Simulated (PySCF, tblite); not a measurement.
# C₃H₄N₂: protonation, NMR shifts, part 2 of 3

tblite 0.8.0 and PySCF 2.14.0. Atoms count from 0.

## 8. Relaxing the molecule at PBE0-D3(BJ)/def2-SVPD

This step treats C₃H₅N₂+, `C=[NH+]CC#N`.

Job settings and geometry (Å):

```
{"job": {"xc": "PBE0", "basis": "def2-SVPD", "d3": "d3bj", "grid": 1, "kind": "geom"}, "charge": 1, "multiplicity": 1}
C      1.540121     0.409108    -0.471012
N      0.355069     0.025201    -0.697655
C     -0.581850    -0.461302     0.280990
C     -1.744152     0.423675     0.348195
N     -2.642277     1.118095     0.409545
H      2.168729     0.784006    -1.269792
H      1.958637     0.367864     0.529771
H     -0.944827    -1.455283    -0.014203
H     -0.125169    -0.521871     1.274871
H     -0.025963     0.081820    -1.648359
```

Standard output:

```text
step   0  E = -226.08410297  max force = 0.036495
step   1  E = -226.08621151  max force = 0.004862
step   2  E = -226.08627981  max force = 0.000486
step   3  E = -226.08628582  max force = 0.000210
optimisation converged
```

It took 47 s on 1 thread of Intel Xeon at 2.50GHz, shared host; peak memory 0.53 GiB.

Along the way:

```csv
step,energy from step 0 (eV),largest force component (eV/Å)
0,0.0000,1.8766
1,-0.0574,0.2500
2,-0.0592,0.0250
3,-0.0594,0.0108
```

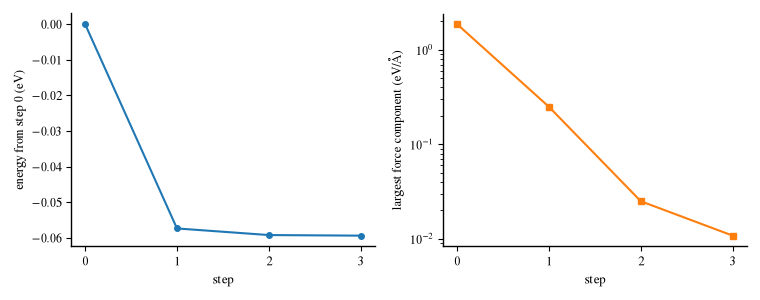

Energy and force, step by step.

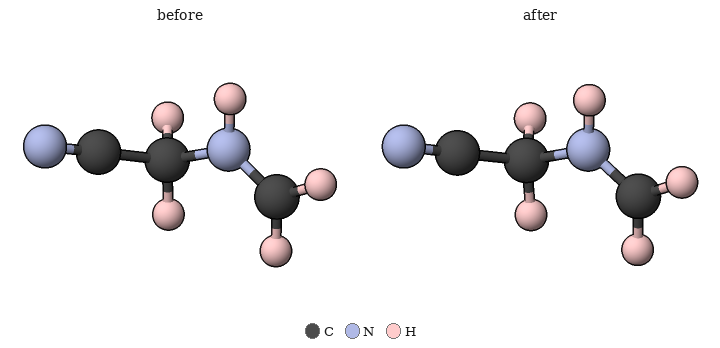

Before and after, at one scale.

Distances of close pairs at the start and the end, largest changes first:

```csv
bond,before (Å),after (Å),change (Å)
N1–C2,1.440,1.470,+0.030
C3–N4,1.137,1.154,+0.017
C0–H5,1.083,1.094,+0.010
C0–H6,1.086,1.094,+0.009
C0–N1,1.266,1.274,+0.008
C2–C3,1.462,1.458,-0.004
C2–H8,1.095,1.099,+0.004
C2–H7,1.099,1.102,+0.003
```

The final coordinates are the input of the step that follows.

```csv
at the end point,value
point group (found at 0.08 Å tolerance),C1
"rotational constants (GHz, main isotopes)","18.506, 2.762, 2.606"
```

## 9. Single point (C3H5N2+, C=[NH+]CC#N): PBE0-D3(BJ)/def2-TZVP

Geometry: PBE0-D3(BJ)/def2-SVPD.

Job settings and geometry (Å):

```
{"job": {"kind": "sp", "xc": "PBE0", "basis": "def2-TZVP", "d3": "d3bj", "grid": 2}, "charge": 1, "multiplicity": 1}
C      1.549897     0.396491    -0.484706
N      0.341890     0.057551    -0.704299
C     -0.599604    -0.459469     0.298604
C     -1.762515     0.416478     0.381717
N     -2.670179     1.128488     0.422906
H      2.162613     0.770947    -1.309571
H      1.965331     0.310414     0.524155
H     -0.906782    -1.472085    -0.009160
H     -0.087599    -0.528732     1.268717
H     -0.033219     0.161477    -1.651507
```

Standard output:

```text
coarse grid: 8488 points
cycle   1  E = -226.2597852712  dE =  9.471e-01  |g| = 5.160e-01  |ddm| = 2.335e+00
cycle   2  E = -225.9828832488  dE =  2.769e-01  |g| = 1.223e+00  |ddm| = 1.414e+00
cycle   3  E = -226.3359276463  dE = -3.530e-01  |g| = 7.765e-02  |ddm| = 1.019e+00
cycle   4  E = -226.3368225200  dE = -8.949e-04  |g| = 5.616e-02  |ddm| = 9.025e-02
cycle   5  E = -226.3374707349  dE = -6.482e-04  |g| = 1.300e-02  |ddm| = 3.164e-02
cycle   6  E = -226.3375004635  dE = -2.973e-05  |g| = 4.737e-03  |ddm| = 8.469e-03
cycle   7  E = -226.3375054078  dE = -4.944e-06  |g| = 6.636e-04  |ddm| = 3.334e-03
final grid: 82472 points
cycle   8  E = -226.3254099915  dE = -4.441e-05  |g| = 5.909e-03  |ddm| = 5.725e-02
cycle   9  E = -226.3254088242  dE =  1.167e-06  |g| = 6.370e-03  |ddm| = 8.281e-03
cycle  10  E = -226.3254171149  dE = -8.291e-06  |g| = 1.799e-03  |ddm| = 3.952e-03
cycle  11  E = -226.3254177857  dE = -6.708e-07  |g| = 3.581e-04  |ddm| = 1.071e-03
cycle  12  E = -226.3254177982  dE = -1.253e-08  |g| = 2.533e-04  |ddm| = 3.030e-04
cycle  13  E = -226.3254178114  dE = -1.315e-08  |g| = 4.943e-05  |ddm| = 1.544e-04
cycle  14  E = -226.3254178119  dE = -5.303e-10  |g| = 9.349e-06  |ddm| = 4.428e-05
converged SCF energy = -226.3254178119
```

It took 24 s on 1 thread of Intel Xeon at 2.50GHz, shared host; peak memory 0.61 GiB.

## 10. Relaxing the molecule with GFN2-xTB

This step treats C3H5N2+, `C=NCC#[NH+]`.

Job settings and geometry (Å):

```
{"job": {"kind": "relax", "xc": "GFN2-xTB", "basis": "xTB"}, "charge": 1, "multiplicity": 1}
C      1.529300     0.256000    -0.544200
N      0.337100    -0.122000    -0.844800
C     -0.517800    -0.467900     0.276200
C     -1.767100     0.348400     0.202200
N     -2.738300     0.956800     0.229800
H      2.195100     0.501300    -1.361800
H      1.881000     0.385800     0.486900
H     -0.811300    -1.511600     0.188300
H     -0.066900    -0.328300     1.270500
H     -3.234100     0.914400    -0.692700
```

Standard output:

```text
step      E/eV     max force
  0    -387.40537    5.999
  1    -387.35656    7.993
  2    -387.79482    1.893
  3    -387.88060    1.254
  4    -387.99048    2.076
  5    -388.13822    2.081
  6    -388.21941    1.001
  7    -388.29131    0.634
  8    -388.32665    0.543
  9    -388.34564    0.501
 10    -388.34109    0.971
 11    -388.36456    0.361
 12    -388.36963    0.274
 13    -388.37953    0.288
 14    -388.38503    0.310
 15    -388.39277    0.266
 16    -388.39720    0.224
 17    -388.40229    0.208
 18    -388.40663    0.242
 19    -388.40985    0.147
 20    -388.41128    0.078
 21    -388.41188    0.071
 22    -388.41229    0.093
 23    -388.41273    0.082
 24    -388.41313    0.062
 25    -388.41352    0.068
 26    -388.41399    0.070
 27    -388.41460    0.096
 28    -388.41517    0.076
 29    -388.41548    0.035
 30    -388.41563    0.033
 31    -388.41576    0.044
 32    -388.41597    0.052
 33    -388.41622    0.040
 34    -388.41640    0.032
 35    -388.41652    0.033
 36    -388.41666    0.041
 37    -388.41688    0.059
 38    -388.41717    0.058
 39    -388.41742    0.037
 40    -388.41755    0.028
 41    -388.41761    0.026
 42    -388.41768    0.021
 43    -388.41774    0.022
 44    -388.41780    0.022
 45    -388.41784    0.022
 46    -388.41789    0.017
 47    -388.41793    0.020
 48    -388.41796    0.017
 49    -388.41797    0.011
 50    -388.41798    0.008
```

The steps of the relaxation: (not every step is listed) (the energy doesn't fall at every step)

```csv
step,energy from step 0 (eV),largest force (eV/Å)
0,0.0000,5.9991
1,0.0488,7.9930
2,-0.3895,1.8931
3,-0.4752,1.2543
4,-0.5851,2.0763
5,-0.7328,2.0808
6,-0.8140,1.0012
7,-0.8859,0.6343
8,-0.9213,0.5426
11,-0.9592,0.3608
14,-0.9797,0.3104
17,-0.9969,0.2076
20,-1.0059,0.0780
23,-1.0074,0.0818
26,-1.0086,0.0695
29,-1.0101,0.0350
32,-1.0106,0.0520
35,-1.0111,0.0331
38,-1.0118,0.0583
41,-1.0122,0.0259
44,-1.0124,0.0216
45,-1.0125,0.0224
46,-1.0125,0.0173
47,-1.0126,0.0202
48,-1.0126,0.0172
49,-1.0126,0.0114
50,-1.0126,0.0078
```

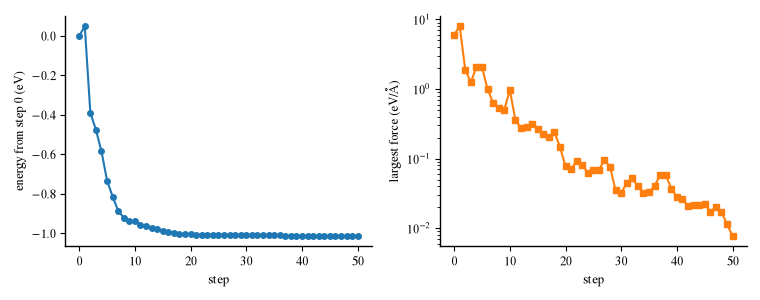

Energy and force, step by step.

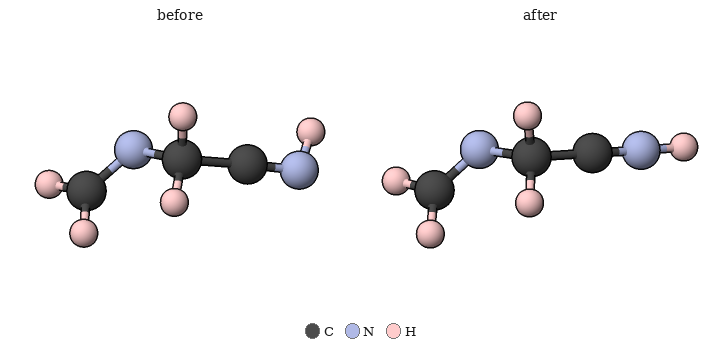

The geometry before (left) and after (right).

Distances of close pairs at the start and the end, largest changes first:

```csv
bond,before (Å),after (Å),change (Å)
C2–C3,1.494,1.403,-0.091
N4–H9,1.048,1.003,-0.045
C0–N1,1.286,1.251,-0.036
C2–H7,1.088,1.103,+0.016
N1–C2,1.452,1.460,+0.009
C2–H8,1.101,1.109,+0.008
C0–H6,1.097,1.092,-0.005
C3–N4,1.146,1.149,+0.002
```

The final coordinates are the input of the step that follows.

## 11. Infrared spectrum with GFN2-xTB

Job settings and geometry (Å):

```
{"job": {"kind": "ir", "xc": "GFN2-xTB", "basis": "xTB"}, "charge": 1, "multiplicity": 1}
C      1.573280     0.257646    -0.517302
N      0.424559    -0.150628    -0.795708
C     -0.516401    -0.471165     0.273756
C     -1.737459     0.188380     0.065605
N     -2.708163     0.765829    -0.143597
H      2.238912     0.435961    -1.349261
H      1.960663     0.438982     0.487085
H     -0.704690    -1.557362     0.225347
H     -0.156137    -0.224292     1.292818
H     -3.567499     1.249453    -0.328180
```

Standard output:

```text
mode    cm-1     km/mol
  1      68.3     12.45
  2     151.2      9.53
  3     320.7      2.82
  4     414.8     17.27
  5     453.0     67.30
  6     481.5    188.53
  7     544.1    116.59
  8     682.5      9.01
  9     875.6     12.38
 10     912.8     12.99
 11    1001.5     12.12
 12    1019.0     46.55
 13    1046.4      1.58
 14    1107.3     33.13
 15    1217.3     25.36
 16    1297.1     65.97
 17    1380.1     13.03
 18    1740.2     17.84
 19    2338.3    461.62
 20    2766.3      4.22
 21    2856.5     40.84
 22    2939.8     37.78
 23    3087.2     14.79
 24    3485.9    909.61
ZPE 192.524  H(298)-E 210.880  G(298)-E 117.136 kJ/mol  S 314.42 J/(mol K)
```

Which atoms move in the most intense modes:

```csv
cm⁻¹,km/mol,atoms
453,67.3,"C3 41 %, H9 27 %, N4 17 %"
482,188.5,H9 85 %
544,116.6,"H9 56 %, C3 19 %"
1019,46.5,"C2 35 %, H8 20 %, N4 17 %, H7 14 %"
1297,66.0,"H8 44 %, H7 43 %, C2 13 %"
2338,461.6,"C3 62 %, N4 31 %"
2856,40.8,H7 92 %
3486,909.6,"H9 89 %, N4 10 %"
```

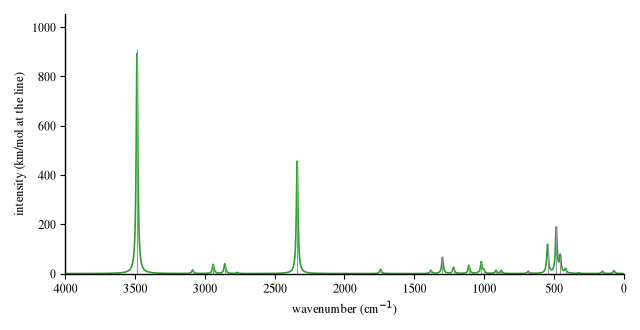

The infrared spectrum from these modes, unscaled. Lines are broadened to a width of 14 cm⁻¹ (Lorentzian).

## 12. Geometry optimisation at PBE0-D3(BJ)/def2-SVPD

This step treats C3H5N2+, `C=NCC#[NH+]`.

The job, as its differences from that of step 11:

```diff
@@ -1,2 +1,2 @@
-{"job": {"kind": "ir", "xc": "GFN2-xTB", "basis": "xTB"}, "charge": 1, "multiplicity": 1}
+{"job": {"xc": "PBE0", "basis": "def2-SVPD", "d3": "d3bj", "grid": 1, "kind": "geom"}, "charge": 1, "multiplicity": 1}
 C      1.573280     0.257646    -0.517302
```

Standard output:

```text
step   0  E = -226.06315004  max force = 0.040763
step   1  E = -226.06616287  max force = 0.008535
step   2  E = -226.06619897  max force = 0.005984
step   3  E = -226.06644815  max force = 0.003482
step   4  E = -226.06658680  max force = 0.000739
step   5  E = -226.06659049  max force = 0.001250
step   6  E = -226.06661539  max force = 0.000442
step   7  E = -226.06662214  max force = 0.000273
optimisation converged
```

Run time: 1.8 min. Hardware: 1 thread of Intel Xeon at 2.50GHz, shared host; peak memory 0.49 GiB.

Along the way:

```csv
step,energy from step 0 (eV),largest force component (eV/Å)
0,0.0000,2.0961
1,-0.0820,0.4389
2,-0.0830,0.3077
3,-0.0897,0.1791
4,-0.0935,0.0380
5,-0.0936,0.0643
6,-0.0943,0.0227
7,-0.0945,0.0140
```

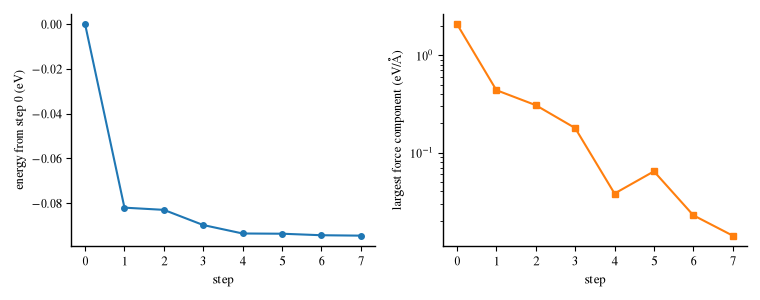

Energy and largest force along the relaxation.

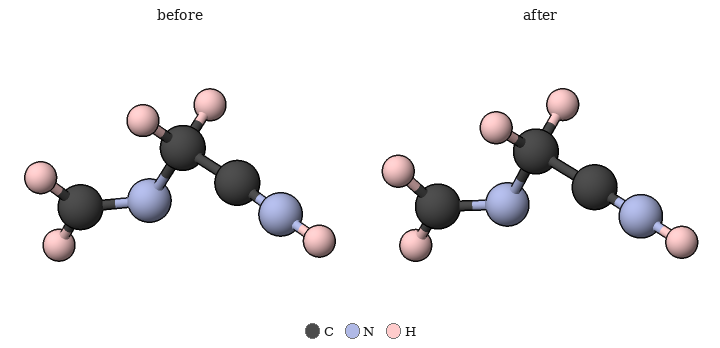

Before and after, at one scale.

Close pairs (by a distance rule), those that changed most:

```csv
bond,before (Å),after (Å),change (Å)
C2–C3,1.403,1.456,+0.053
N1–C2,1.460,1.441,-0.019
C0–N1,1.251,1.267,+0.016
C0–H5,1.080,1.095,+0.015
C0–H6,1.092,1.104,+0.012
N4–H9,1.003,1.013,+0.010
C2–H7,1.103,1.108,+0.004
C3–N4,1.149,1.145,-0.004
```

The next job starts from the end point, and lists it.

```csv
at the end point,value
point group (found at 0.08 Å tolerance),C1
"rotational constants (GHz, main isotopes)","23.008, 2.656, 2.505"
```

## 13. Single point (C₃H₅N₂+, C=NCC#[NH+]): PBE0-D3(BJ)/def2-TZVP

Geometry: PBE0-D3(BJ)/def2-SVPD.

Job settings and geometry (Å):

```
{"job": {"kind": "sp", "xc": "PBE0", "basis": "def2-TZVP", "d3": "d3bj", "grid": 2}, "charge": 1, "multiplicity": 1}
C      1.600662     0.178413    -0.549708
N      0.392383    -0.101259    -0.807431
C     -0.476748    -0.391722     0.305019
C     -1.760015     0.247843     0.051743
N     -2.762273     0.753983    -0.170120
H      2.276575     0.370253    -1.389716
H      2.016994     0.234465     0.470709
H     -0.691979    -1.477156     0.358532
H     -0.138160    -0.068096     1.311961
H     -3.648320     1.202454    -0.372196
```

Standard output:

```text
coarse grid: 8488 points
cycle   1  E = -226.2870186215  dE =  9.633e-01  |g| = 3.430e-01  |ddm| = 2.360e+00
cycle   2  E = -226.2728301864  dE =  1.419e-02  |g| = 4.547e-01  |ddm| = 7.107e-01
cycle   3  E = -226.3131007392  dE = -4.027e-02  |g| = 1.375e-01  |ddm| = 3.085e-01
cycle   4  E = -226.3165244099  dE = -3.424e-03  |g| = 5.075e-02  |ddm| = 8.186e-02
cycle   5  E = -226.3170025359  dE = -4.781e-04  |g| = 1.574e-02  |ddm| = 3.255e-02
cycle   6  E = -226.3170460845  dE = -4.355e-05  |g| = 6.560e-03  |ddm| = 1.233e-02
cycle   7  E = -226.3170558034  dE = -9.719e-06  |g| = 7.451e-04  |ddm| = 4.152e-03
final grid: 82472 points
cycle   8  E = -226.3050360968  dE = -4.007e-05  |g| = 5.568e-03  |ddm| = 5.911e-02
cycle   9  E = -226.3050352908  dE =  8.060e-07  |g| = 5.790e-03  |ddm| = 8.833e-03
cycle  10  E = -226.3050425295  dE = -7.239e-06  |g| = 2.067e-03  |ddm| = 4.953e-03
cycle  11  E = -226.3050434067  dE = -8.772e-07  |g| = 3.141e-04  |ddm| = 1.092e-03
cycle  12  E = -226.3050434217  dE = -1.497e-08  |g| = 1.765e-04  |ddm| = 2.287e-04
cycle  13  E = -226.3050434280  dE = -6.287e-09  |g| = 3.900e-05  |ddm| = 9.846e-05
converged SCF energy = -226.3050434280
```

Wall time 17 s (1 thread of Intel Xeon at 2.50GHz, shared host); peak memory 0.62 GiB.

## 14. Protonation: PBE0-D3(BJ)/def2-TZVP

This step combines the energies above: geometries from PBE0-D3(BJ)/def2-SVPD, zero-point and thermal terms from GFN2-xTB.

Job settings and geometry (Å):

```
{"job": {"kind": "pa", "geom": {"xc": "PBE0", "basis": "def2-SVPD", "d3": "d3bj", "grid": 1}, "level": {"xc": "PBE0", "basis": "def2-TZVP", "d3": "d3bj"}}, "charge": 0, "multiplicity": 1}
C      1.513088     0.262140    -0.538872
N      0.347806    -0.130668    -0.821745
C     -0.535285    -0.460304     0.272974
C     -1.764656     0.333783     0.222835
N     -2.735086     0.960620     0.218466
H      2.206140     0.502976    -1.352980
H      1.880582     0.379942     0.497946
H     -0.822716    -1.520592     0.183263
H     -0.075863    -0.321483     1.271766
```

Output (the driver's rows laid out field by field):

```text
protonation site by site, PBE0-D3(BJ)/def2-TZVP // PBE0-D3(BJ)/def2-SVPD

row 1
  formula                 C3H5N2
  charge                  1
  multiplicity            1
  smiles                  C=[NH+]CC#N
  kept                    yes
  pieces                  1
  point_group             C1
  atom                    1
  element                 N
  electronic              873.97
  enthalpy                847.53
  free_energy             815.9
  share_gas               1.0

row 2
  formula                 C3H5N2
  charge                  1
  multiplicity            1
  smiles                  C=NCC#[NH+]
  kept                    yes
  pieces                  1
  point_group             C1
  atom                    4
  element                 N
  electronic              820.48
  enthalpy                802.65
  free_energy             773.35
  share_gas               3.512e-08
```

Wall time 4.5 min (1 thread of Intel Xeon at 2.50GHz, shared host); peak memory 0.62 GiB.

Energy given off on adding a proton (kJ/mol, gas phase, 298 K for the thermal columns):

```csv
site,product,electronic,enthalpy,free energy
N1,C=[NH+]CC#N,874.0,847.5,815.9
N4,C=NCC#[NH+],820.5,802.6,773.4
```

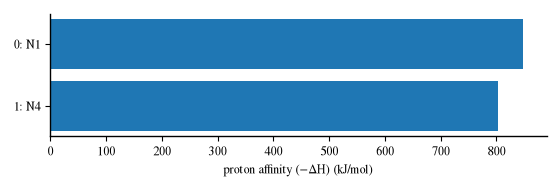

Energy given off on adding a proton, as enthalpies.

[end of part 2 of 3]
